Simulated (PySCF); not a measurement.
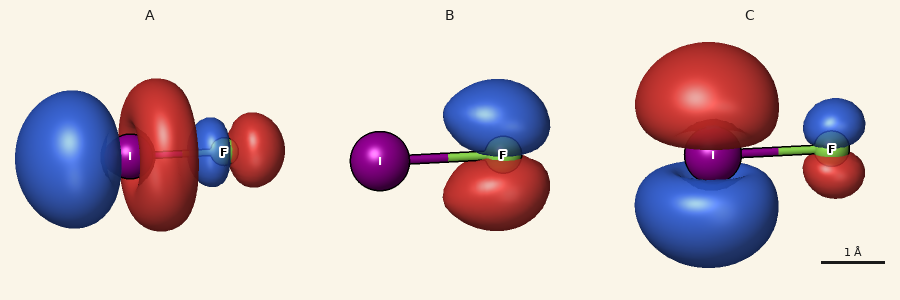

IF. Three frontier orbitals, each drawn at the value that holds 80 % of its norm (red and blue are the two phases), in no order; of a degenerate pair one member is drawn.

Core potentials replace the inner electrons of I.

These are results of PBE0/aug-cc-pVDZ(-PP), non-relativistic Hamiltonian with scalar-relativistic core potentials where named, at a bond length of 1.948 Å in PySCF, not measurements.

Q: Label each orbital by symmetry, say whether it is occupied, and order them by energy.

A: Orbital B: π, occupied, −12.40 eV; mainly on F (90 %).
Orbital C: π, occupied, −8.19 eV; mainly on I (90 %).
Orbital A: σ, empty, −3.85 eV; mainly on I (90 %).
